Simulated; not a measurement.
## Electronic structure of AlNOS in real space

```json
{"atom": "Al", "x (Å)": "1.2365", "y (Å)": "0.2606", "z (Å)": "1.2545"}
{"atom": "N", "x (Å)": "0.1178", "y (Å)": "0.4403", "z (Å)": "-0.2122"}
{"atom": "O", "x (Å)": "-1.5682", "y (Å)": "-1.1273", "z (Å)": "-1.4618"}
{"atom": "S", "x (Å)": "-0.8982", "y (Å)": "0.2203", "z (Å)": "-1.3456"}
```

Geometry: BLYP-D3(BJ)/def2-SVP.

All numbers below come from an electronic-structure code, isolated molecule in a Gaussian basis; Kohn-Sham density functional theory, functional PBE0.

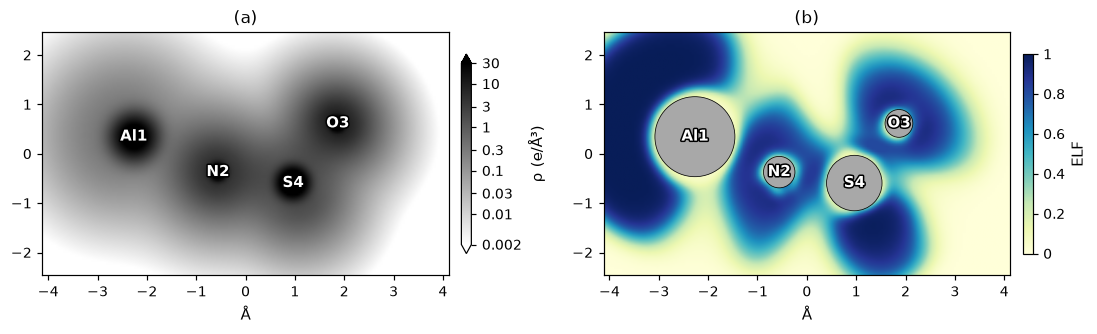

Figure 1. (a) electron density; (b) ELF on the molecular plane. Grey discs cover the atomic cores in the ELF map.

**What does the map show?**

The plane passes through Al, N, O and S nuclei. S–O (1.51 Å): ρ at the midpoint is about 2 e/Å³; the ELF peaks at about 0.80 between the atoms, as expected for a polar covalent bond. S–N (1.54 Å): ρ is about 2 e/Å³ halfway; the ELF peaks at about 0.85 between the atoms (localised, covalent bonding). Al–N (1.85 Å): ρ is about 0.68 e/Å³ halfway; the ELF peaks at about 0.90 in the valence shell of N, 0.6 Å from its nucleus, and is about 0.60 at the midpoint. The ELF also peaks beside S4, N2 and O3, away from the bonds: lone-pair regions.

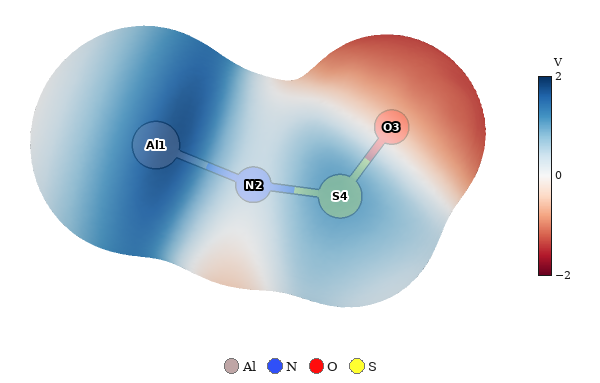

Figure 2. The electrostatic potential painted on the density surface at 0.002 e/bohr³, seen across its widest extent; the colour scale runs from red (negative) to blue (positive).

**Describe the electrostatic potential map.**

The most negative region (about −1.4 V) lies over O3, the most positive (about +1.8 V) over Al1. O3 is a likely acceptor of a hydrogen bond.

**What dipole moment does the calculation give?**

Its dipole moment is 2.20 D.

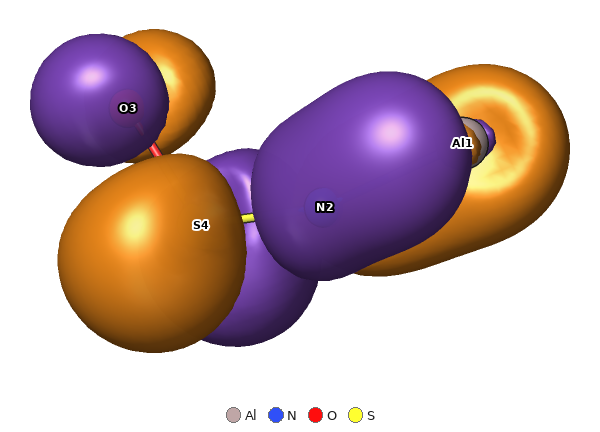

Figure 3. The LUMO at ±0.1 Å⁻³ᐟ² (orange and purple are the two phases), seen at an oblique angle.

**Where does this orbital lie, and at what energy?**

It lies mainly on S4 (about 40 %), Al1 (about 20 %), N2 (about 20 %) and O3 (about 20 %); it changes sign across the molecular plane (π type); π-bonding across Al1–N2; π-antibonding (a node) across N2–S4 and O3–S4. Its energy is −3.32 eV.

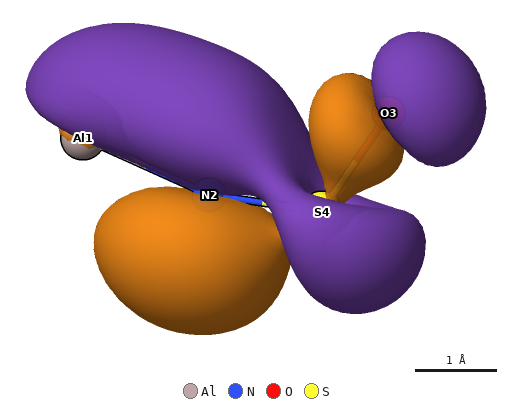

Figure 4. The HOMO−1 at ±0.08 Å⁻³ᐟ² (orange and purple are the two phases), seen at a tilt.

**What is the character of this orbital?**

Its weight (Hirshfeld) is mainly on N2 (about 55 %), S4 (about 15 %), O3 (about 15 %) and Al1 (about 15 %); it is symmetric in the molecular plane (an in-plane orbital: σ, lone-pair or in-plane π type). Its energy is −8.38 eV.

The run behind this (4 atoms in its input) took 6.3 s (wall time) on one thread of Arm Neoverse V2. The command was `dft run input.yaml --threads 1 --pin off --max-ram 2610MiB --events-out events.jsonl --progress --plain --runs-dir runs`. The host was shared with other jobs. The program was a development build.
